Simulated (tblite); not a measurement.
Run report: C3H8OSi, geometry relaxation (part 1 of 3)

C3H8OSi, computed with GFN2-xTB geometry optimisation, gas phase (tblite 0.8.0).

It belongs to a series of runs on one base structure; here: H on O replaced by allyl.

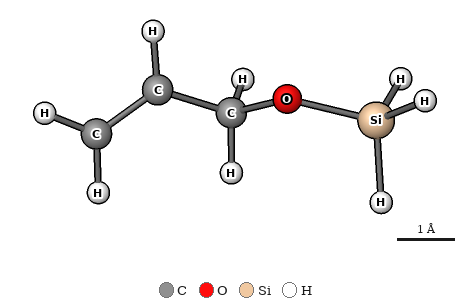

Figure 1. The input geometry (ball-and-stick view, seen at a tilt). Bond lengths as drawn: C–C 1.34 to 1.48 Å, C–H 1.08 to 1.10 Å, C–O 1.42 Å, H–Si 1.49 Å and O–Si 1.66 Å.

**The input**
```
{"job": {"kind": "relax", "xc": "GFN2-xTB", "basis": "xTB"}, "charge": 0, "multiplicity": 1}
C      2.489100     0.672000     0.161600
C      1.481800    -0.172100     0.439300
C      0.213100    -0.285900    -0.314100
O     -0.857400    -0.078000     0.597600
Si    -2.414500    -0.125100     0.033600
H      2.412700     1.368400    -0.672100
H      3.381500     0.701400     0.765200
H      1.599800    -0.842800     1.302600
H      0.148400    -1.287100    -0.761100
H      0.162100     0.466900    -1.113600
H     -2.665600    -1.445100    -0.604400
H     -2.579800     0.931000    -0.999100
H     -3.375600     0.096800     1.146900
```

The first line tells a small driver script what to run in tblite; the rest is the geometry in Å.

Machine: 1 CPU thread, shared host.

Launch command:
```bash
OMP_NUM_THREADS=1 python <driver script> task.json out
```

**What the program printed**
```
step      E/eV     max force
  0    -443.66784    1.869
  1    -443.71566    1.260
  2    -443.74308    0.463
  3    -443.75607    0.354
  4    -443.76399    0.316
  5    -443.77053    0.296
  6    -443.78004    0.328
  7    -443.79123    0.292
  8    -443.79964    0.199
  9    -443.80457    0.128
 10    -443.80758    0.159
 11    -443.81060    0.178
 12    -443.81417    0.161
 13    -443.81667    0.105
 14    -443.81812    0.121
 15    -443.81926    0.104
 16    -443.82059    0.100
 17    -443.82197    0.097
 18    -443.82323    0.073
 19    -443.82440    0.087
 20    -443.82566    0.109
 21    -443.82713    0.125
 22    -443.82873    0.098
 23    -443.83017    0.115
 24    -443.83137    0.110
 25    -443.83239    0.099
 26    -443.83329    0.084
 27    -443.83408    0.068
 28    -443.83467    0.062
 29    -443.83506    0.049
 30    -443.83537    0.045
 31    -443.83569    0.047
 32    -443.83604    0.062
 33    -443.83637    0.053
 34    -443.83664    0.040
 35    -443.83690    0.042
 36    -443.83716    0.043
 37    -443.83736    0.036
 38    -443.83745    0.020
 39    -443.83748    0.012
 40    -443.83749    0.011
 41    -443.83751    0.009
```

**Trajectory as extended XYZ (Å, eV, eV/Å), 42 frames, from step=0 to step=41**
```
13
Properties=species:S:1:pos:R:3:forces:R:3 step=0 energy=-443.66784
C     2.4891    0.6720    0.1616   -1.1890  -0.5190  -0.0240
C     1.4818   -0.1721    0.4393    1.7480   0.4970   0.4370
C     0.2131   -0.2859   -0.3141   -0.2350   0.2640   0.2720
O    -0.8574   -0.0780    0.5976   -0.8680  -0.2260  -0.6740
Si   -2.4145   -0.1251    0.0336    0.0170   0.0500   0.1640
H     2.4127    1.3684   -0.6721    0.1280  -0.2390   0.2890
H     3.3815    0.7014    0.7652   -0.0760   0.0120  -0.1260
H     1.5998   -0.8428    1.3026   -0.2520   0.2780  -0.4460
H     0.1484   -1.2871   -0.7611   -0.1400   0.0320  -0.0060
H     0.1621    0.4669   -1.1136    0.0420  -0.1270   0.0420
H    -2.6656   -1.4451   -0.6044    0.0840   0.2970   0.1390
H    -2.5798    0.9310   -0.9991    0.0510  -0.2420   0.2090
H    -3.3756    0.0968    1.1469    0.6910  -0.0770  -0.2750
13
Properties=species:S:1:pos:R:3:forces:R:3 step=1 energy=-443.71566
C     2.4721    0.6646    0.1613    0.9410   0.8270  -0.1390
C     1.5068   -0.1650    0.4455   -0.8060  -0.7620   0.3060
C     0.2098   -0.2822   -0.3103    0.1760   0.1100   0.3670
O    -0.8698   -0.0812    0.5880   -0.3820  -0.1710  -0.4500
Si   -2.4142   -0.1244    0.0359   -0.1740   0.0070  -0.0610
H     2.4146    1.3650   -0.6679    0.0340  -0.2050   0.2040
H     3.3804    0.7016    0.7634   -0.3120   0.0090  -0.2990
H     1.5962   -0.8388    1.2962   -0.1060   0.1150  -0.1710
H     0.1464   -1.2866   -0.7612   -0.0740   0.1470   0.0720
H     0.1627    0.4651   -1.1130    0.0410  -0.0780   0.0400
H    -2.6644   -1.4408   -0.6024    0.0530   0.2430   0.1090
H    -2.5791    0.9276   -0.9961    0.0260  -0.1930   0.1620
H    -3.3658    0.0957    1.1429    0.5820  -0.0500  -0.1410
13
Properties=species:S:1:pos:R:3:forces:R:3 step=2 energy=-443.74308
C     2.4772    0.6718    0.1595    0.0850  -0.0280   0.2030
C     1.5061   -0.1716    0.4514   -0.2420   0.1470  -0.2260
C     0.2107   -0.2795   -0.3044    0.1070  -0.0220   0.1770
O    -0.8789   -0.0844    0.5791   -0.1270  -0.1180  -0.2430
Si   -2.4162   -0.1241    0.0361   -0.2260  -0.0230  -0.2070
H     2.4156    1.3613   -0.6640    0.0040   0.0090  -0.0400
H     3.3762    0.7018    0.7592   -0.0640   0.0330  -0.1570
H     1.5936   -0.8360    1.2918   -0.0390  -0.1330   0.1610
H     0.1448   -1.2847   -0.7604   -0.0480   0.1840   0.0960
H     0.1634    0.4635   -1.1124    0.0710  -0.0620   0.0780
H    -2.6634   -1.4363   -0.6004    0.0170   0.1640   0.0660
H    -2.5785    0.9240   -0.9931    0.0000  -0.1280   0.0960
H    -3.3552    0.0947    1.1398    0.4620  -0.0220  -0.0060
13
Properties=species:S:1:pos:R:3:forces:R:3 step=3 energy=-443.75607
C     2.4789    0.6732    0.1625   -0.2160  -0.1130   0.0530
C     1.5042   -0.1706    0.4502   -0.0440   0.1590  -0.0220
C     0.2126   -0.2785   -0.2986   -0.0520  -0.0060  -0.0710
O    -0.8859   -0.0882    0.5702   -0.0180  -0.0710  -0.0700
Si   -2.4211   -0.1243    0.0326   -0.1090  -0.0380  -0.2380
H     2.4163    1.3597   -0.6628    0.0000   0.0350  -0.0560
H     3.3734    0.7025    0.7545    0.1390   0.0240  -0.0020
H     1.5915   -0.8370    1.2924   -0.0320  -0.0830   0.1090
H     0.1430   -1.2805   -0.7583   -0.0100   0.1230   0.0850
H     0.1651    0.4615   -1.1106    0.0790  -0.0450   0.0890
H    -2.6625   -1.4312   -0.5982   -0.0290   0.0410  -0.0030
H    -2.5782    0.9199   -0.9899   -0.0340  -0.0320  -0.0040
H    -3.3416    0.0938    1.1381    0.3280   0.0060   0.1320
13
Properties=species:S:1:pos:R:3:forces:R:3 step=4 energy=-443.76399
C     2.4767    0.6739    0.1642   -0.1850  -0.0980   0.0240
C     1.5017   -0.1691    0.4512   -0.0040   0.0960   0.1000
C     0.2125   -0.2774   -0.2961   -0.1030  -0.0010  -0.1060
O    -0.8919   -0.0922    0.5625    0.0050  -0.0240   0.0350
Si   -2.4261   -0.1251    0.0258    0.0280  -0.0310  -0.1610
H     2.4169    1.3587   -0.6623   -0.0190   0.0470  -0.0650
H     3.3741    0.7033    0.7513    0.1370   0.0100   0.0210
H     1.5892   -0.8383    1.2937   -0.0310  -0.0370   0.0670
H     0.1417   -1.2755   -0.7553    0.0170   0.0090   0.0320
H     0.1677    0.4593   -1.1077    0.0710   0.0290   0.0250
H    -2.6625   -1.4269   -0.5968   -0.0760  -0.0960  -0.0820
H    -2.5787    0.9165   -0.9878   -0.0650   0.0710  -0.1150
H    -3.3257    0.0933    1.1395    0.2240   0.0260   0.2220
13
Properties=species:S:1:pos:R:3:forces:R:3 step=5 energy=-443.77053
C     2.4736    0.6737    0.1662   -0.0740  -0.0190  -0.0160
C     1.4981   -0.1671    0.4541    0.0020   0.0190   0.1620
C     0.2109   -0.2765   -0.2953   -0.0810   0.0130  -0.0510
O    -0.8969   -0.0959    0.5568    0.0100   0.0130   0.0810
Si   -2.4294   -0.1263    0.0177    0.0860  -0.0130  -0.0440
H     2.4169    1.3587   -0.6631   -0.0360   0.0070  -0.0170
H     3.3765    0.7042    0.7486    0.0650  -0.0060   0.0050
H     1.5867   -0.8400    1.2960   -0.0380   0.0070   0.0300
H     0.1409   -1.2716   -0.7525    0.0330  -0.0940  -0.0250
H     0.1712    0.4583   -1.1052    0.0520   0.0930  -0.0370
H    -2.6640   -1.4254   -0.5973   -0.1080  -0.1870  -0.1380
H    -2.5804    0.9153   -0.9885   -0.0850   0.1350  -0.1880
H    -3.3084    0.0933    1.1449    0.1740   0.0310   0.2370
13
Properties=species:S:1:pos:R:3:forces:R:3 step=6 energy=-443.78004
C     2.4684    0.6734    0.1691    0.0880   0.0700  -0.0430
C     1.4920   -0.1638    0.4610    0.0110  -0.0610   0.1730
C     0.2075   -0.2750   -0.2944   -0.0050   0.0240   0.0300
O    -0.9040   -0.1011    0.5497    0.0200   0.0610   0.1030
Si   -2.4330   -0.1283    0.0050    0.0900   0.0130   0.1000
H     2.4161    1.3585   -0.6643   -0.0640  -0.0530   0.0560
H     3.3806    0.7053    0.7442   -0.0620  -0.0270  -0.0310
H     1.5822   -0.8425    1.3003   -0.0460   0.0630  -0.0020
H     0.1404   -1.2679   -0.7489    0.0550  -0.1830  -0.0860
H     0.1773    0.4589   -1.1024    0.0160   0.1410  -0.0880
H    -2.6686   -1.4272   -0.6011   -0.1350  -0.2380  -0.1800
H    -2.5847    0.9162   -0.9934   -0.1010   0.1640  -0.2300
H    -3.2786    0.0940    1.1575    0.1330   0.0260   0.1970
13
Properties=species:S:1:pos:R:3:forces:R:3 step=7 energy=-443.79123
C     2.4627    0.6733    0.1727    0.2050   0.1150  -0.0520
C     1.4845   -0.1593    0.4720    0.0330  -0.1110   0.1060
C     0.2034   -0.2728   -0.2927    0.0960   0.0160   0.0810
O    -0.9123   -0.1067    0.5425    0.0390   0.1050   0.0780
Si   -2.4369   -0.1307   -0.0100    0.0400   0.0300   0.2060
H     2.4135    1.3574   -0.6651   -0.0970  -0.1050   0.1170
H     3.3849    0.7062    0.7378   -0.1740  -0.0460  -0.0470
H     1.5754   -0.8451    1.3067   -0.0480   0.1150  -0.0140
H     0.1409   -1.2660   -0.7456    0.0810  -0.1930  -0.1180
H     0.1857    0.4623   -1.1001   -0.0300   0.1350  -0.0860
H    -2.6773   -1.4338   -0.6095   -0.1420  -0.1870  -0.1740
H    -2.5923    0.9203   -1.0042   -0.1030   0.1150  -0.1970
H    -3.2366    0.0954    1.1778    0.0990   0.0120   0.1000
13
Properties=species:S:1:pos:R:3:forces:R:3 step=8 energy=-443.79964
C     2.4596    0.6735    0.1751    0.1830   0.0710  -0.0300
C     1.4799   -0.1560    0.4815    0.0500  -0.1000  -0.0060
C     0.2016   -0.2711   -0.2911    0.1430  -0.0050   0.0590
O    -0.9174   -0.1091    0.5385    0.0580   0.1140   0.0110
Si   -2.4397   -0.1322   -0.0193   -0.0050   0.0240   0.1870
H     2.4096    1.3552   -0.6643   -0.1110  -0.1020   0.1100
H     3.3863    0.7062    0.7326   -0.1760  -0.0480  -0.0180
H     1.5693   -0.8456    1.3124   -0.0380   0.1270   0.0090
H     0.1429   -1.2674   -0.7448    0.0970  -0.1050  -0.0950
H     0.1920    0.4670   -1.0993   -0.0570   0.0700  -0.0300
H    -2.6869   -1.4421   -0.6192   -0.1210  -0.0490  -0.1160
H    -2.6004    0.9254   -1.0162   -0.0900   0.0040  -0.0970
H    -3.2013    0.0967    1.1962    0.0670  -0.0010   0.0150
13
Properties=species:S:1:pos:R:3:forces:R:3 step=9 energy=-443.80457
C     2.4599    0.6735    0.1758    0.0700  -0.0060  -0.0030
C     1.4797   -0.1552    0.4855    0.0490  -0.0600  -0.0790
C     0.2031   -0.2707   -0.2903    0.1120  -0.0190   0.0030
O    -0.9178   -0.1078    0.5378    0.0610   0.0860  -0.0500
Si   -2.4407   -0.1326   -0.0204   -0.0030   0.0030   0.0760
H     2.4055    1.3527   -0.6623   -0.1010  -0.0570   0.0520
H     3.3845    0.7052    0.7305   -0.0850  -0.0340   0.0340
H     1.5659   -0.8435    1.3158   -0.0220   0.1010   0.0440
H     0.1460   -1.2701   -0.7463    0.0940  -0.0010  -0.0500
H     0.1938    0.4706   -1.0993   -0.0510   0.0010   0.0240
H    -2.6940   -1.4472   -0.6262   -0.0900   0.0770  -0.0490
H    -2.6061    0.9281   -1.0240   -0.0730  -0.0900  -0.0010
H    -3.1843    0.0975    1.2057    0.0390  -0.0020   0.0000
13
Properties=species:S:1:pos:R:3:forces:R:3 step=10 energy=-443.80758
C     2.4612    0.6731    0.1758   -0.0250  -0.0580   0.0120
C     1.4812   -0.1561    0.4858    0.0390  -0.0290  -0.0890
C     0.2060   -0.2710   -0.2904    0.0480  -0.0190  -0.0470
O    -0.9161   -0.1049    0.5371    0.0540   0.0470  -0.0810
Si   -2.4407   -0.1327   -0.0187    0.0170  -0.0110  -0.0160
H     2.4013    1.3504   -0.6603   -0.0780  -0.0100  -0.0080
H     3.3820    0.7040    0.7307    0.0080  -0.0170   0.0750
H     1.5640   -0.8403    1.3182   -0.0090   0.0670   0.0660
H     0.1496   -1.2719   -0.7483    0.0810   0.0590  -0.0180
H     0.1934    0.4726   -1.0990   -0.0270  -0.0370   0.0440
H    -2.6993   -1.4485   -0.6309   -0.0660   0.1430  -0.0040
H    -2.6104    0.9278   -1.0280   -0.0610  -0.1360   0.0540
H    -3.1768    0.0979    1.2103    0.0220   0.0000   0.0120
13
Properties=species:S:1:pos:R:3:forces:R:3 step=11 energy=-443.81060
C     2.4623    0.6719    0.1760   -0.0850  -0.0810   0.0190
C     1.4832   -0.1578    0.4851    0.0200  -0.0030  -0.0600
C     0.2096   -0.2715   -0.2911   -0.0190  -0.0140  -0.0830
O    -0.9139   -0.1014    0.5345    0.0390   0.0000  -0.0860
Si   -2.4403   -0.1330   -0.0177    0.0320  -0.0160  -0.0620
H     2.3956    1.3478   -0.6585   -0.0450   0.0280  -0.0570
H     3.3797    0.7024    0.7322    0.0780   0.0020   0.0990
H     1.5617   -0.8356    1.3218    0.0010   0.0280   0.0760
H     0.1548   -1.2726   -0.7507    0.0600   0.0830  -0.0020
H     0.1927    0.4740   -1.0980    0.0070  -0.0490   0.0310
H    -2.7062   -1.4472   -0.6358   -0.0450   0.1700   0.0270
H    -2.6161    0.9250   -1.0313   -0.0530  -0.1480   0.0820
H    -3.1675    0.0983    1.2157    0.0100   0.0010   0.0160
13
Properties=species:S:1:pos:R:3:forces:R:3 step=12 energy=-443.81417
C     2.4629    0.6699    0.1767   -0.0950  -0.0690   0.0190
C     1.4851   -0.1607    0.4841   -0.0090   0.0210   0.0000
C     0.2139   -0.2720   -0.2928   -0.0700  -0.0040  -0.0950
O    -0.9113   -0.0974    0.5286    0.0170  -0.0540  -0.0610
Si   -2.4396   -0.1337   -0.0179    0.0340  -0.0100  -0.0550
H     2.3873    1.3446   -0.6569    0.0040   0.0450  -0.0830
H     3.3778    0.7006    0.7351    0.1080   0.0240   0.0930
H     1.5582   -0.8291    1.3281    0.0070  -0.0150   0.0710
H     0.1626   -1.2720   -0.7538    0.0280   0.0650  -0.0070
H     0.1926    0.4752   -1.0963    0.0520  -0.0350  -0.0180
H    -2.7165   -1.4424   -0.6420   -0.0280   0.1520   0.0460
H    -2.6249    0.9186   -1.0344   -0.0480  -0.1210   0.0810
H    -3.1525    0.0988    1.2237    0.0000  -0.0010   0.0070
13
Properties=species:S:1:pos:R:3:forces:R:3 step=13 energy=-443.81667
C     2.4626    0.6679    0.1776   -0.0490  -0.0260   0.0150
C     1.4858   -0.1629    0.4841   -0.0290   0.0350   0.0500
C     0.2161   -0.2722   -0.2951   -0.0580   0.0040  -0.0680
O    -0.9098   -0.0957    0.5223    0.0030  -0.0800  -0.0200
Si   -2.4389   -0.1344   -0.0190    0.0200   0.0030   0.0000
H     2.3811    1.3425   -0.6567    0.0430   0.0250  -0.0610
H     3.3777    0.6996    0.7384    0.0690   0.0360   0.0550
H     1.5553   -0.8243    1.3341    0.0050  -0.0330   0.0480
H     0.1689   -1.2703   -0.7563    0.0020   0.0170  -0.0300
H     0.1938    0.4756   -1.0955    0.0790  -0.0050  -0.0690
H    -2.7250   -1.4359   -0.6461   -0.0260   0.0910   0.0390
H    -2.6328    0.9114   -1.0355   -0.0490  -0.0640   0.0470
H    -3.1391    0.0991    1.2301   -0.0090  -0.0030  -0.0040
```

The GFN2-xTB geometry optimisation behind this (13 atoms in its input) needed 0.3 s (wall time) on one thread of Arm Neoverse N1, with a peak memory of 0.18 GiB. The machine was shared with other jobs, which can slow a run.
